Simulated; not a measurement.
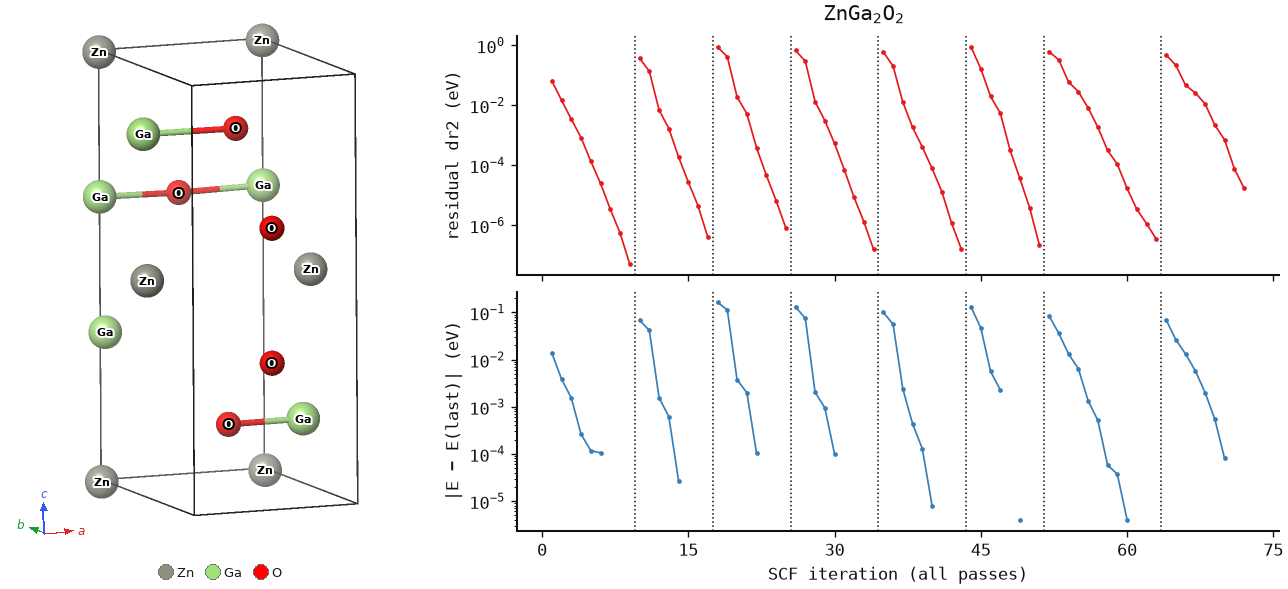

Beside the plot: the structure.

The plot shows the SCF iterations of a calculation: density residual dr2, distance of the Harris–Foulkes energy from its last value in each pass. Each stretch between dotted lines is the SCF of one geometry step of a relaxation. Energy differences below 3 × 10⁻⁶ eV aren't drawn. The starting density is a sum of atomic densities corrected by a trained network.

Program: an electronic-structure code.

```
crystal:
  lattice:
    - [-0.003109792, -0.0306625633, -3.7232350199]
    - [2.6607258059, -4.6987424323, -0.0371347781]
    - [-7.8889616838, -4.6449243031, -0.0463734176]
  atoms:
    - { symbol: Zn, position: [-0.0046781173, 0.482909915, 0.5058318186] }
    - { symbol: Zn, position: [-0.0081333541, -0.0210463015, -0.0030172211] }
    - { symbol: Ga, position: [0.0130149807, 0.5455777332, 0.8412592282] }
    - { symbol: Ga, position: [0.0239126501, -0.0118784131, 0.3435085514] }
    - { symbol: Ga, position: [-0.0105840851, -0.0220439788, 0.6602946201] }
    - { symbol: Ga, position: [-0.0487559773, 0.4939070204, 0.1582876138] }
    - { symbol: O, position: [0.547961367, 0.4927236261, 0.8448239884] }
    - { symbol: O, position: [0.502890569, 0.036634527, 0.3374959204] }
    - { symbol: O, position: [0.4850868056, -0.0010253627, 0.6551119318] }
    - { symbol: O, position: [0.4992851614, 0.5042412344, 0.1564035485] }
basis:
  ecutwfc: 420
kpoints:
  mp_grid: { grid: [6, 4, 4] }
hamiltonian:
  xc: pbe
scf:
  occupations: { method: gaussian, width: 0.2 }
  lower_state_search: "off"
output:
  forces: true
  stress: true
  eigenvalues: true
relax:
  adjacent_minimum: "off"
  f_tol: 0.025
  max_steps: 60
  cell: { stress_tol: 0.25 }
```

Launched with:
```bash
dft run input.yaml --threads 1 --pin off --max-ram 2560MiB --backend cpu --events-out ev --progress --plain --runs-dir out
```

Question: How did this run end?

Answer: It was still iterating, at step 72, when the time limit ended it. There are 8 passes, of 9, 8, 8, 9, 9, 8, 12 and 9 iterations. In pass 8, the residual is still falling at the last step (down to 1.7 × 10⁻⁵).

Time and hardware: the PBE cell relaxation behind this (10 atoms in its input) was stopped at its time limit after 9.5 min of wall time on one thread of Intel Xeon at 2.7 GHz, with a peak memory of 0.71 GiB. The host was shared, and the program was a development build.
